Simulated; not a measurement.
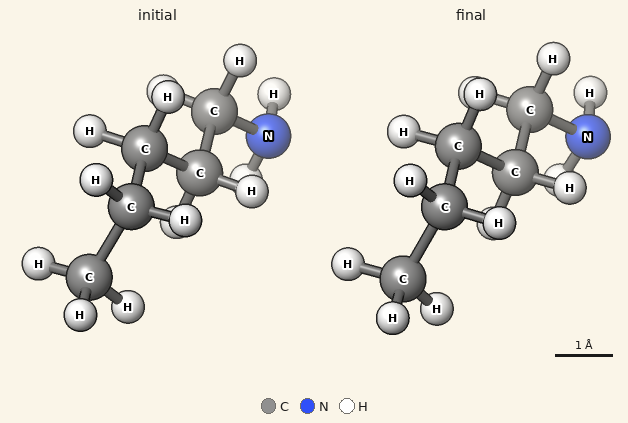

The structure of C5H13N before (left) and after (right) a relaxation, at one scale.

Style: ball-and-stick. Shown from a free direction.

The run prepares the start of a later molecular dynamics calculation, from a guessed geometry.

All numbers below come from RKS B3LYP/STO-3G.

Input
```yaml
crystal:
  periodic: [false, false, false]
  atoms:
    - { symbol: C, position_ang: [1.1021, -1.6969, -1.6259] }
    - { symbol: C, position_ang: [1.7166, -0.6647, -0.6962] }
    - { symbol: C, position_ang: [0.8011, -0.2429, 0.4662] }
    - { symbol: C, position_ang: [-0.3292, 0.5616, 0.0513] }
    - { symbol: C, position_ang: [-1.1902, 1.0251, 1.2549] }
    - { symbol: "N", position_ang: [-2.3622, 1.8091, 0.8485] }
    - { symbol: H, position_ang: [0.7267, -2.5321, -1.0913] }
    - { symbol: H, position_ang: [1.8061, -1.9684, -2.4045] }
    - { symbol: H, position_ang: [0.2077, -1.184, -2.1161] }
    - { symbol: H, position_ang: [2.0365, 0.2254, -1.2359] }
    - { symbol: H, position_ang: [2.6218, -1.1218, -0.2746] }
    - { symbol: H, position_ang: [0.5456, -1.1264, 1.0596] }
    - { symbol: H, position_ang: [1.3877, 0.3945, 1.1465] }
    - { symbol: H, position_ang: [-1.0755, -0.0611, -0.556] }
    - { symbol: H, position_ang: [-0.0954, 1.3969, -0.5466] }
    - { symbol: H, position_ang: [-1.5076, 0.2117, 1.8957] }
    - { symbol: H, position_ang: [-0.5506, 1.6972, 1.9021] }
    - { symbol: H, position_ang: [-2.982, 1.2197, 0.3009] }
    - { symbol: H, position_ang: [-2.9011, 2.0527, 1.6777] }
basis:
  gaussian: { orbitals: STO-3G }
hamiltonian:
  xc: b3lyp
relax:
  f_tol: 0.02
  max_steps: 40
scf:
  lower_state_search: "off"
```

Run as
```bash
dft run input.yaml --threads 1 --pin off --max-ram 2048MiB --backend cpu --events-out ev --progress --plain --runs-dir out
```

Describe what moved and what it gained.

Answer. N6 moves most after the best rigid fit: 0.11 Å. By element the largest moves are N 0.11 Å, H 0.10 Å, C 0.07 Å. Among the contacts that change: C3–C4 1.448 → 1.560 Å, C5–N6 1.467 → 1.524 Å, C4–H15 1.054 → 1.103 Å, N6–H18 1.016 → 1.063 Å. Among the angles between lasting bonds that change: C5–C4–H14 102.2° → 108.9°, C3–C4–H15 115.5° → 109.8°, C4–C3–H12 114.9° → 109.4°. After 5 geometry steps the energy has fallen by 0.775 eV. The largest force component goes from 6.2 to 0.014 eV/Å.

Limits of the set-up: STO-3G is a minimal basis, so the numbers are rough.

The B3LYP/STO-3G relaxation behind this (19 atoms in its input) took 17 s on one thread (processor not recorded). The program was a development build.
